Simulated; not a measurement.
# AlN in GaN: predicting the transmission of holes through a thicker layer

How it was computed: unnamed code, plane waves with PAW datasets, PBEsol. A layer of AlN (zinc blende 001) is set into GaN (zinc blende 001), which serves as both leads, on a net of side 3.217 Å (strains of 0.0 and +3.4 % against typed lattice constants near PBE's; against this functional's own they differ, even in sign), with spacings from relaxations of each crystal; the joins are as laid, not relaxed. T is the transmission of one spin for holes 0.15 eV into the lead's valence band (from the first grid energy with a channel), at the zone centre across the current, summed over the channels open there; d is the cell's length less the lead's stretch. The valence offset, layer less lead, is −0.74 eV between the band edges, whatever their valley.

The runs shown:

```tsv
stack (planes)	d (Å)	T
GaN 16 / AlN 2	2.11	1.02
GaN 16 / AlN 4	4.19	0.567
GaN 16 / AlN 8	8.36	0.138
GaN 16 / AlN 10	10.44	0.0685
```

Task: A further stack, GaN 16 / AlN 12, has d = 12.53 Å. Fit T ∝ exp(−βd) to the rows shown and predict its T.

Working: Take y = ln T: 0.02, −0.57, −1.98 and −2.68. The means are d = 6.28 Å and y = −1.30; Σ(Δd Δy) = −14.20 and Σ(Δd)² = 43.39, so the slope is −0.327 Å⁻¹ (β = 0.327 Å⁻¹). At d = 12.53 Å, y = −1.30 − 0.327 × 6.25 = −3.35, or T = 0.0351.

Check: The run gave T = 0.0258. The prediction is 1.36 times that, too high by 36 %. Step by step the slopes are 0.28, 0.34, 0.34 and 0.47 Å⁻¹. How much of this is a real bend and how much error of the rows wasn't traced.

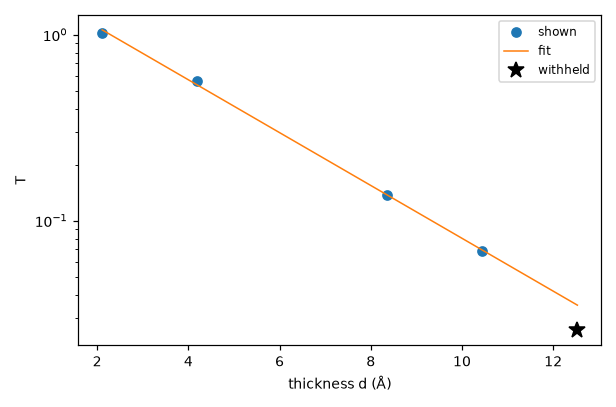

Fit and withheld run.

**Limits.** The energy is tied to a grid of 0.06 eV, and to each cell's own Fermi level, so its depth in the band drifts by up to a step between stacks, which bends ln T. Semilocal functionals make gaps too small, often by an eV or more, which enters masses, offsets and β. No spin-orbit coupling. Series are chosen for lead steps under 40 meV (30 for wells), a barrier that blocks and a steady trend in the rows shown; the data set holds 236 series of this kind, and not all pass.

Wall times in the study that this comes from, which may hold more runs than are used here (PBEsol), all on 4 threads of Arm Neoverse V2, shared host:

| run | formula | atoms | k-mesh | cutoff | runs | wall time |
| --- | --- | --- | --- | --- | --- | --- |
| cell relaxation | GaN | 4 | 8×8×6 | 420 eV | 1 | 6.3 s |
| SCF and bands | GaN | 4 | 8×8×6 | 420 eV | 1 | 3.3 s |
| cell relaxation | AlN | 4 | 8×8×6 | 420 eV | 1 | 3.3 s |
| SCF and bands | AlN | 4 | 8×8×6 | 420 eV | 1 | 1.8 s |
| SCF and transmission | AlGa8N9 | 18 | 8×8×1 | 420 eV | 1 | 20 s |
| SCF and transmission | AlGa4N5 | 20 | 8×8×1 | 420 eV | 1 | 18 s |
| SCF and transmission | AlGa2N3 | 24 | 8×8×1 | 420 eV | 1 | 25 s |
| SCF and transmission | Al5Ga8N13 | 26 | 8×8×1 | 420 eV | 1 | 39 s |
| SCF, transmission and DOS | Al3Ga4N7 | 28 | 8×8×1 | 420 eV | 2 | 33 to 36 s each |
| align-bands (post-processing) | Al3Ga4N7 | 28 | – | – | 1 | 0.07 s |
| relaxation of atoms | Al3Ga4N7 | 28 | 8×8×1 | 420 eV | 1 | 57 s |

[Logs are printed without paths, hosts, clocks, repeated set-up lines and the standing remarks that a program may print on its own settings, such as how far it seeks lower states.]
